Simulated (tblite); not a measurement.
# Geometry relaxation, with input and output: C5H9BOSi (part 1 of 3)

C5H9BOSi, computed with GFN2-xTB geometry optimisation, gas phase (tblite 0.8.0).

It belongs to a series of runs on one base structure; here: H on C replaced by OSiH3.

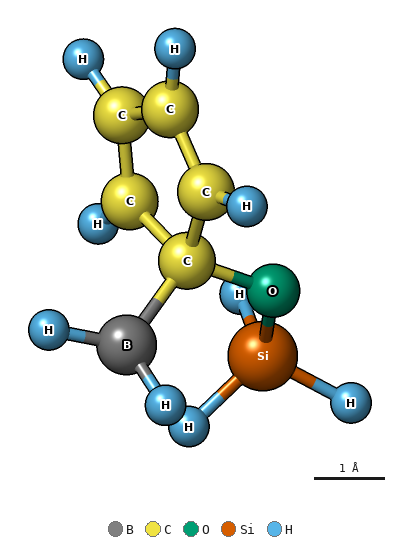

Figure 1. The input geometry (ball-and-stick view, seen at an oblique angle). Bond lengths as drawn: B–C 1.61 Å, B–H 1.17 to 1.19 Å, C–C 1.32 to 1.52 Å, C–H 1.08 to 1.09 Å, C–O 1.43 Å, H–Si 1.46 to 1.48 Å and O–Si 1.73 Å.

### The input
```
{"job": {"kind": "relax", "xc": "GFN2-xTB", "basis": "xTB"}, "charge": 0, "multiplicity": 1}
B      0.138800     1.745500     0.555500
C     -0.065700     0.338500    -0.195400
O      1.044300    -0.025900    -1.013800
Si     2.482600    -0.430800    -0.145100
C     -1.284800     0.418500    -1.040300
C     -2.200800    -0.462500    -0.675900
C     -1.693900    -1.198800     0.462200
C     -0.478500    -0.755500     0.768900
H     -0.642000     2.064600     1.388800
H      0.675700     2.618400    -0.017600
H      2.743100     0.524900     0.940300
H      3.622400    -0.433800    -1.059700
H      2.343700    -1.787200     0.440500
H     -1.405500     1.096900    -1.886000
H     -3.163200    -0.589000    -1.142500
H     -2.225500    -1.978700     1.013000
H      0.102100    -1.133000     1.597000
```

The first line tells a small driver script what to run in tblite; the rest is the geometry in Å.

Run on 1 CPU thread, shared host.

Launch command:
```bash
OMP_NUM_THREADS=1 python <driver script> task.json out
```

### Log
```
step      E/eV     max force
  0    -606.76432    2.693
  1    -606.94397    1.627
  2    -607.03227    1.463
  3    -607.08286    0.866
  4    -607.15214    0.442
  5    -607.16703    0.383
  6    -607.18859    0.407
  7    -607.19952    0.269
  8    -607.21106    0.297
  9    -607.22167    0.298
 10    -607.23431    0.374
 11    -607.24703    0.362
 12    -607.25826    0.228
 13    -607.26589    0.195
 14    -607.27219    0.210
 15    -607.28116    0.261
 16    -607.29175    0.265
 17    -607.30175    0.276
 18    -607.31184    0.261
 19    -607.32301    0.327
 20    -607.33408    0.331
 21    -607.34546    0.236
 22    -607.35777    0.211
 23    -607.37216    0.305
 24    -607.39101    0.407
 25    -607.41046    0.324
 26    -607.42435    0.289
 27    -607.43524    0.272
 28    -607.44636    0.270
 29    -607.45764    0.300
 30    -607.47062    0.295
 31    -607.48743    0.463
 32    -607.51093    0.662
 33    -607.54782    0.709
 34    -607.59081    0.433
 35    -607.59731    0.659
 36    -607.60477    0.559
 37    -607.63143    0.236
 38    -607.63939    0.224
 39    -607.65280    0.204
 40    -607.65923    0.189
 41    -607.66383    0.186
 42    -607.66806    0.165
 43    -607.67495    0.188
 44    -607.68218    0.223
 45    -607.69052    0.211
 46    -607.69976    0.264
 47    -607.71100    0.301
 48    -607.72550    0.314
 49    -607.74207    0.287
 50    -607.75588    0.235
 51    -607.76432    0.227
 52    -607.77042    0.307
 53    -607.77780    0.279
 54    -607.78547    0.242
 55    -607.79238    0.207
 56    -607.79693    0.206
 57    -607.80541    0.294
 58    -607.81206    0.247
 59    -607.81720    0.177
 60    -607.81988    0.120
 61    -607.82201    0.113
 62    -607.82494    0.143
 63    -607.82787    0.215
 64    -607.83100    0.118
 65    -607.83325    0.094
 66    -607.83448    0.085
 67    -607.83548    0.088
 68    -607.83742    0.092
 69    -607.83876    0.081
 70    -607.83959    0.060
 71    -607.84014    0.058
 72    -607.84085    0.063
 73    -607.84159    0.057
 74    -607.84206    0.043
 75    -607.84224    0.023
 76    -607.84233    0.023
 77    -607.84245    0.024
 78    -607.84263    0.026
 79    -607.84284    0.034
 80    -607.84304    0.033
 81    -607.84321    0.037
 82    -607.84339    0.039
 83    -607.84363    0.046
 84    -607.84394    0.063
 85    -607.84431    0.067
 86    -607.84475    0.071
 87    -607.84530    0.079
 88    -607.84593    0.084
 89    -607.84652    0.072
 90    -607.84696    0.058
 91    -607.84730    0.049
 92    -607.84771    0.061
 93    -607.84822    0.072
 94    -607.84867    0.054
 95    -607.84890    0.025
 96    -607.84898    0.023
 97    -607.84906    0.023
 98    -607.84917    0.026
 99    -607.84931    0.030
100    -607.84941    0.024
101    -607.84947    0.016
102    -607.84953    0.022
103    -607.84962    0.031
104    -607.84976    0.036
105    -607.84992    0.029
106    -607.85006    0.026
107    -607.85016    0.024
108    -607.85026    0.026
109    -607.85040    0.031
110    -607.85057    0.028
111    -607.85075    0.032
112    -607.85092    0.030
113    -607.85106    0.025
114    -607.85118    0.023
115    -607.85125    0.021
116    -607.85129    0.015
117    -607.85133    0.014
118    -607.85136    0.013
119    -607.85140    0.012
120    -607.85141    0.009
```

### Trajectory as extended XYZ (Å, eV, eV/Å), 28 of the 121 frames kept, from step=0 to step=120
```
17
Properties=species:S:1:pos:R:3:forces:R:3 step=0 energy=-606.76432
B     0.1388    1.7455    0.5555   -1.2620   0.3270  -0.6130
C    -0.0657    0.3385   -0.1954    0.7510  -0.1650   0.5530
O     1.0443   -0.0259   -1.0138    2.1200  -0.3600   1.6220
Si    2.4826   -0.4308   -0.1451   -1.2680  -0.0340  -0.9960
C    -1.2848    0.4185   -1.0403   -0.2010   1.2780  -1.3230
C    -2.2008   -0.4625   -0.6759   -0.6260  -0.5230   0.3860
C    -1.6939   -1.1988    0.4622   -0.7370  -0.5260   0.4350
C    -0.4785   -0.7555    0.7689    0.3540  -0.1090   0.1950
H    -0.6420    2.0646    1.3888    0.4270  -0.3300  -0.0310
H     0.6757    2.6184   -0.0176    0.3360  -0.3170   0.2040
H     2.7431    0.5249    0.9403   -0.1560   0.0410  -0.0300
H     3.6224   -0.4338   -1.0597   -0.3560   0.1180  -0.1630
H     2.3437   -1.7872    0.4405   -0.0330   0.3000  -0.1200
H    -1.4055    1.0969   -1.8860    0.3360  -0.2000   0.3860
H    -3.1632   -0.5890   -1.1425    0.0320  -0.1360   0.0980
H    -2.2255   -1.9787    1.0130    0.1090   0.3740  -0.3690
H     0.1021   -1.1330    1.5970    0.1730   0.2630  -0.2350
17
Properties=species:S:1:pos:R:3:forces:R:3 step=4 energy=-607.15214
B     0.0339    1.7620    0.4774   -0.2180   0.0340   0.0200
C    -0.0449    0.3169   -0.1817   -0.2250   0.0280   0.0250
O     1.1181   -0.0173   -0.9063    0.2120   0.0380  -0.1120
Si    2.4838   -0.4461   -0.1509   -0.0860   0.1800   0.1580
C    -1.2799    0.4326   -1.0585    0.0120   0.0410  -0.2690
C    -2.2085   -0.4536   -0.6625    0.0660   0.0980   0.0420
C    -1.7105   -1.1928    0.4756    0.0120   0.0250   0.0530
C    -0.4754   -0.7657    0.7696   -0.1320   0.0150   0.0140
H    -0.6224    2.0356    1.4029   -0.0860  -0.1040  -0.0200
H     0.7104    2.5869   -0.0016    0.0370  -0.1750  -0.0380
H     2.7245    0.5137    0.9229    0.0930   0.1010   0.2130
H     3.5766   -0.4195   -1.0861    0.0030   0.0790  -0.4350
H     2.3403   -1.7647    0.4304    0.0190  -0.3580   0.1470
H    -1.3764    1.1132   -1.8924    0.2040  -0.1240   0.1740
H    -3.1675   -0.6063   -1.1292    0.0130   0.0050   0.1040
H    -2.2402   -1.9716    0.9981   -0.0960   0.0900  -0.0650
H     0.1311   -1.1111    1.5824    0.1720   0.0260  -0.0120
17
Properties=species:S:1:pos:R:3:forces:R:3 step=9 energy=-607.22167
B    -0.0239    1.7605    0.4583    0.0830  -0.1710   0.0870
C    -0.0508    0.3092   -0.1892    0.0200  -0.0820   0.0090
O     1.1448    0.0087   -0.8822    0.0160   0.0020   0.0910
Si    2.5023   -0.4433   -0.1228    0.1030   0.0020   0.0990
C    -1.2649    0.4180   -1.0801    0.0630   0.0380   0.0360
C    -2.2076   -0.4396   -0.6535    0.0340   0.0280  -0.0600
C    -1.7176   -1.1771    0.4847    0.0000   0.0340   0.0290
C    -0.4784   -0.7580    0.7755    0.0980  -0.0290  -0.0480
H    -0.6548    2.0079    1.4043   -0.1690   0.0110  -0.0580
H     0.7165    2.5328   -0.0055   -0.0560   0.0370  -0.0190
H     2.7480    0.5287    0.9712    0.0800  -0.2340  -0.1140
H     3.5244   -0.3950   -1.1709   -0.2740   0.0320   0.0840
H     2.3536   -1.8047    0.4477    0.1160   0.2600  -0.0880
H    -1.3222    1.1130   -1.8949    0.0240  -0.0640  -0.0960
H    -3.1707   -0.6041   -1.1008   -0.0770   0.0700   0.0050
H    -2.2746   -1.9498    0.9845   -0.0240   0.0710   0.0670
H     0.1688   -1.0953    1.5639   -0.0360  -0.0050  -0.0240
17
Properties=species:S:1:pos:R:3:forces:R:3 step=13 energy=-607.26589
B    -0.0361    1.7237    0.4809   -0.1360   0.0770  -0.1160
C    -0.0390    0.2881   -0.1956   -0.0180  -0.0140   0.0530
O     1.1724    0.0265   -0.8523   -0.0490  -0.0160  -0.0310
Si    2.5216   -0.4347   -0.0958   -0.0380   0.0730  -0.1160
C    -1.2424    0.4117   -1.0919    0.0200   0.0030  -0.0090
C    -2.2024   -0.4271   -0.6557    0.0020   0.0900   0.0380
C    -1.7231   -1.1546    0.4932   -0.0480  -0.0080  -0.0520
C    -0.4689   -0.7639    0.7677   -0.0570  -0.1340  -0.0060
H    -0.7315    1.9885    1.3797   -0.0240  -0.0390  -0.0850
H     0.6925    2.4934   -0.0101   -0.0350   0.0630   0.1430
H     2.8029    0.4940    1.0051    0.1190  -0.0300   0.0410
H     3.4206   -0.3659   -1.2269    0.1400   0.0260  -0.0660
H     2.3998   -1.7869    0.4479    0.0650  -0.0750   0.0620
H    -1.2709    1.0908   -1.9234   -0.0210  -0.0880  -0.0330
H    -3.1850   -0.5744   -1.0751    0.0910   0.1020  -0.0200
H    -2.3068   -1.9067    0.9946    0.0390   0.0710   0.1160
H     0.1892   -1.0905    1.5479   -0.0490  -0.1020   0.0790
17
Properties=species:S:1:pos:R:3:forces:R:3 step=18 energy=-607.31184
B    -0.1068    1.7041    0.4551   -0.0280  -0.0200   0.0410
C    -0.0266    0.2535   -0.1867    0.0390   0.0080  -0.1240
O     1.1837    0.0354   -0.8342    0.2090  -0.0460   0.0050
Si    2.5490   -0.4180   -0.1109    0.2340  -0.0790   0.0830
C    -1.2107    0.4098   -1.0957   -0.0560  -0.0030   0.0250
C    -2.2003   -0.3852   -0.6396   -0.0650  -0.0930   0.0290
C    -1.7438   -1.1340    0.4992   -0.0100   0.0800   0.1490
C    -0.4671   -0.8059    0.7596   -0.0120   0.2230   0.0670
H    -0.8407    1.9547    1.3204   -0.1570  -0.0300  -0.0090
H     0.6516    2.4933    0.0476   -0.0610   0.0040   0.0060
H     2.9149    0.4363    1.0406   -0.0220   0.0060  -0.2210
H     3.3765   -0.3232   -1.3002    0.1390   0.0040   0.0660
H     2.4818   -1.7735    0.4605   -0.0010   0.0220  -0.1050
H    -1.2258    1.0313   -1.9734    0.0600  -0.0080   0.1130
H    -3.1786   -0.4921   -1.0693   -0.0920   0.0310  -0.0280
H    -2.3346   -1.8350    1.0591   -0.1090  -0.0190  -0.0470
H     0.1703   -1.1395    1.5578   -0.0670  -0.0800  -0.0500
17
Properties=species:S:1:pos:R:3:forces:R:3 step=22 energy=-607.35777
B    -0.1829    1.6841    0.4341    0.0190  -0.1000   0.0630
C    -0.0002    0.2235   -0.2022   -0.0390  -0.0860   0.1870
O     1.2357    0.0309   -0.8131   -0.1390   0.0050   0.1480
Si    2.6249   -0.4265   -0.1257   -0.1180   0.0550  -0.1000
C    -1.1933    0.3985   -1.0880    0.1480  -0.0380  -0.0330
C    -2.2138   -0.3633   -0.6154    0.0830   0.1890  -0.0450
C    -1.7713   -1.0908    0.5375   -0.0790   0.1080  -0.1120
C    -0.4747   -0.7905    0.7733   -0.1050  -0.1740   0.0000
H    -0.9770    1.9126    1.2607   -0.0440  -0.1030  -0.1530
H     0.5946    2.4977    0.1067   -0.1290  -0.0680  -0.0290
H     3.0126    0.4060    1.0189    0.0400   0.1470  -0.0710
H     3.4040   -0.2874   -1.3445    0.1640  -0.0490   0.1000
H     2.5526   -1.7730    0.4449    0.0190  -0.1370  -0.0970
H    -1.1760    0.9824   -1.9880   -0.0240   0.0630   0.0200
H    -3.1919   -0.4125   -1.0688    0.0460  -0.0660   0.1780
H    -2.3837   -1.7745    1.1047    0.0540   0.1230  -0.0540
H     0.1333   -1.2051    1.5551    0.1060   0.1310  -0.0020
17
Properties=species:S:1:pos:R:3:forces:R:3 step=27 energy=-607.43524
B    -0.3150    1.6071    0.4151   -0.0910  -0.0310  -0.1080
C     0.0262    0.1426   -0.1763    0.0000   0.0080  -0.1610
O     1.2817    0.0246   -0.7221    0.0720  -0.0570  -0.1260
Si    2.7185   -0.4346   -0.1587    0.0360   0.0510   0.1360
C    -1.1198    0.3882   -1.0861   -0.1020   0.2510   0.0270
C    -2.2107   -0.2722   -0.5844   -0.0220  -0.1240   0.0670
C    -1.8298   -0.9952    0.5720    0.0810  -0.1960  -0.0020
C    -0.5020   -0.8155    0.7964    0.1470   0.0260  -0.0090
H    -1.2260    1.7971    1.1113   -0.0230  -0.0620   0.0920
H     0.4507    2.4627    0.1867   -0.0510  -0.0770  -0.0790
H     3.1908    0.4073    0.9543   -0.0370   0.0030  -0.0750
H     3.4866   -0.2449   -1.3857   -0.0390  -0.0730   0.1200
H     2.6822   -1.8067    0.3699    0.0290   0.0230  -0.1030
H    -1.0806    0.9309   -2.0111    0.1060   0.0580   0.0330
H    -3.2021   -0.2951   -1.0033    0.0370   0.1270  -0.0160
H    -2.4700   -1.6251    1.1589   -0.1440   0.0420   0.0330
H     0.1123   -1.2593    1.5533    0.0010   0.0300   0.1700
17
Properties=species:S:1:pos:R:3:forces:R:3 step=31 energy=-607.48743
B    -0.4540    1.5487    0.3454   -0.1150   0.0200  -0.1040
C     0.0462    0.0741   -0.1969    0.1310  -0.4440   0.0030
O     1.3194    0.0118   -0.6895   -0.0820   0.1060  -0.0470
Si    2.7722   -0.4367   -0.1493   -0.0210   0.0090  -0.1500
C    -1.0916    0.4488   -1.0534    0.3670   0.0520   0.2540
C    -2.2011   -0.2398   -0.5457   -0.0450  -0.0520  -0.1200
C    -1.8378   -0.9884    0.5814   -0.2050   0.2300  -0.1560
C    -0.4834   -0.8271    0.8056   -0.1120   0.1250  -0.0770
H    -1.3646    1.6928    1.0603    0.1750   0.0040   0.1590
H     0.3478    2.3996    0.1981   -0.2220  -0.0970  -0.1290
H     3.2751    0.4444    0.9022   -0.0460  -0.0270   0.1610
H     3.5426   -0.2503   -1.3719   -0.0340  -0.0200  -0.0240
H     2.7598   -1.8376    0.2843    0.0110   0.0530   0.0900
H    -0.9892    0.9449   -2.0114   -0.1180  -0.1890   0.3100
H    -3.1976   -0.1981   -0.9537    0.0400   0.0960   0.0500
H    -2.5628   -1.5211    1.1857    0.3890   0.0300  -0.0890
H     0.1120   -1.2539    1.5990   -0.1130   0.1020  -0.1300
17
Properties=species:S:1:pos:R:3:forces:R:3 step=36 energy=-607.60477
B    -0.5702    1.5541    0.2716   -0.1080  -0.3880  -0.2190
C     0.0856   -0.0513   -0.2309   -0.3400   0.3610  -0.2580
O     1.3354    0.0338   -0.6874    0.4660  -0.0850   0.0890
Si    2.7957   -0.4311   -0.1664    0.1760   0.2560   0.3610
C    -1.0394    0.4925   -0.9853   -0.0460   0.5070  -0.1840
C    -2.2052   -0.2255   -0.5484   -0.0940   0.0160   0.4360
C    -1.8562   -0.9467    0.5597   -0.2140  -0.0980   0.0580
C    -0.4718   -0.8134    0.7899   -0.0500  -0.0460  -0.0340
H    -1.3608    1.6630    1.1141   -0.0400  -0.0110   0.1910
H     0.2787    2.3535    0.1691   -0.0530   0.0080  -0.2180
H     3.2942    0.4143    0.9581   -0.1840  -0.2090  -0.3380
H     3.5069   -0.2403   -1.4192    0.0740   0.0110   0.0260
H     2.7958   -1.8154    0.3079   -0.0240  -0.0400  -0.0130
H    -0.9616    0.8886   -1.9801    0.1730  -0.0300  -0.1810
H    -3.1945   -0.1152   -0.9532    0.0370   0.0640   0.0170
H    -2.5170   -1.5006    1.2016   -0.0100  -0.0430  -0.0580
H     0.0776   -1.2483    1.5889    0.2340  -0.2720   0.3270
17
Properties=species:S:1:pos:R:3:forces:R:3 step=40 energy=-607.65923
B    -0.6063    1.5399    0.2525   -0.0300   0.0860   0.0810
C     0.0807   -0.0582   -0.2474   -0.0190   0.0370   0.0980
O     1.3507    0.0290   -0.6602    0.0570   0.0500  -0.0870
Si    2.8177   -0.4312   -0.1579   -0.0490  -0.0270   0.0010
C    -1.0463    0.5271   -0.9860    0.0310  -0.0990  -0.0180
C    -2.2143   -0.2039   -0.5205   -0.0100   0.1130  -0.0980
C    -1.8608   -0.9390    0.5674   -0.0330  -0.0420   0.0420
C    -0.4642   -0.8100    0.7898   -0.0640  -0.0890  -0.0330
H    -1.3596    1.6446    1.1382    0.0360  -0.0360   0.0450
H     0.2410    2.3373    0.1361    0.0000   0.0930  -0.1650
H     3.2822    0.4202    0.9340    0.0300   0.0340   0.0660
H     3.5445   -0.2438   -1.4069    0.0110   0.0030   0.0600
H     2.7990   -1.8231    0.2966    0.0270  -0.0190   0.0110
H    -0.9387    0.8865   -1.9972   -0.0090  -0.0840   0.0080
H    -3.1957   -0.0927   -0.9449   -0.0070   0.0490   0.1100
H    -2.5194   -1.5073    1.1969   -0.0130  -0.0340   0.0010
H     0.0826   -1.2632    1.5997    0.0410  -0.0350  -0.1220
17
Properties=species:S:1:pos:R:3:forces:R:3 step=44 energy=-607.68218
B    -0.5968    1.5560    0.2591    0.0600   0.0970  -0.1920
C     0.0765   -0.0403   -0.2416   -0.0330  -0.0330  -0.0300
O     1.3444    0.0408   -0.6828    0.0120  -0.0310   0.0980
Si    2.7989   -0.4314   -0.1470   -0.0210   0.0320   0.1040
C    -1.0527    0.5363   -0.9806   -0.0120  -0.0710   0.0200
C    -2.2186   -0.1837   -0.5121   -0.0690  -0.1440   0.0980
C    -1.8620   -0.9486    0.5607    0.0780  -0.0430   0.0190
C    -0.4681   -0.8301    0.7717    0.1500   0.0030  -0.0740
H    -1.2917    1.6498    1.1963    0.0600  -0.0400  -0.0980
H     0.2245    2.3649    0.0427   -0.0780   0.0840   0.0080
H     3.2473    0.4239    0.9559   -0.0080  -0.0200   0.0000
H     3.5611   -0.2523   -1.3725    0.0050   0.0140   0.0050
H     2.7834   -1.8227    0.3169   -0.0130   0.0210  -0.0110
H    -0.9498    0.8610   -2.0040    0.0030   0.0700   0.0750
H    -3.2040   -0.0748   -0.9254   -0.0330   0.1000   0.0820
H    -2.4939   -1.5535    1.1842   -0.1130   0.0690  -0.0440
H     0.0946   -1.2832    1.5686    0.0130  -0.1060  -0.0600
17
Properties=species:S:1:pos:R:3:forces:R:3 step=49 energy=-607.74207
B    -0.6524    1.6279    0.1637    0.0020  -0.1320   0.0970
C     0.0785   -0.0753   -0.2406    0.0240  -0.1380  -0.0740
O     1.3547    0.0536   -0.6427    0.0060   0.0090  -0.0230
Si    2.8074   -0.4217   -0.1094    0.1150  -0.0420  -0.0350
C    -1.0530    0.5257   -0.9666    0.0190   0.2130   0.0190
C    -2.2370   -0.1545   -0.4563    0.1220   0.0540  -0.0990
C    -1.8582   -0.9673    0.5702   -0.0920  -0.0070  -0.0760
C    -0.4472   -0.9199    0.7181   -0.2220  -0.0410   0.1400
H    -1.2171    1.5932    1.1939    0.1040   0.1950  -0.1830
H     0.0948    2.4831   -0.1125   -0.0670   0.0790  -0.0130
H     3.2656    0.4098    0.9960   -0.0220   0.0940   0.1280
H     3.6140   -0.2378   -1.3085   -0.0850   0.0400  -0.0140
H     2.8155   -1.8158    0.3277   -0.0560  -0.0760   0.0210
H    -0.9340    0.7996   -2.0014   -0.0780   0.0390  -0.0490
H    -3.2307    0.0857   -0.8004    0.1010  -0.1370   0.1520
H    -2.5270   -1.5418    1.1855    0.0870  -0.0190   0.0570
H     0.1191   -1.4327    1.4734    0.0410  -0.1330  -0.0500
17
Properties=species:S:1:pos:R:3:forces:R:3 step=53 energy=-607.77780
B    -0.6403    1.6807    0.1083   -0.0360   0.1270   0.0050
C     0.0742   -0.1179   -0.2577    0.1220   0.0150   0.0460
O     1.3544    0.0661   -0.6188    0.0620  -0.1100  -0.0690
Si    2.8036   -0.4138   -0.0680   -0.0230  -0.0170   0.1040
C    -1.0555    0.5498   -0.9519    0.0730  -0.0650   0.0480
C    -2.2350   -0.1405   -0.4333   -0.0780   0.1000   0.1760
C    -1.8572   -0.9928    0.5545    0.0140  -0.0670   0.0930
C    -0.4456   -0.9811    0.6825    0.2240   0.0140  -0.1650
H    -1.0626    1.6322    1.1990   -0.0360   0.1370  -0.1070
H     0.0134    2.5856   -0.2541   -0.0320  -0.0990   0.0430
H     3.2175    0.4029    1.0775   -0.0250   0.0220  -0.0520
H     3.5955   -0.2206   -1.2737   -0.0060   0.0410   0.0380
H     2.7874   -1.8099    0.3745   -0.0040  -0.0290  -0.0370
H    -0.9664    0.7727   -2.0042   -0.0010   0.0590   0.0010
H    -3.2376    0.1404   -0.6961   -0.0300  -0.0870  -0.0500
H    -2.5005   -1.5846    1.1766   -0.0920  -0.0250   0.0190
H     0.1478   -1.5572    1.3751   -0.1300  -0.0170  -0.0920
```

Time and hardware: the GFN2-xTB geometry optimisation behind this (17 atoms in its input) took 1.4 s (wall time) on one thread of Arm Neoverse N1, with a peak memory of 0.18 GiB. The machine was shared with other jobs, which can slow a run.
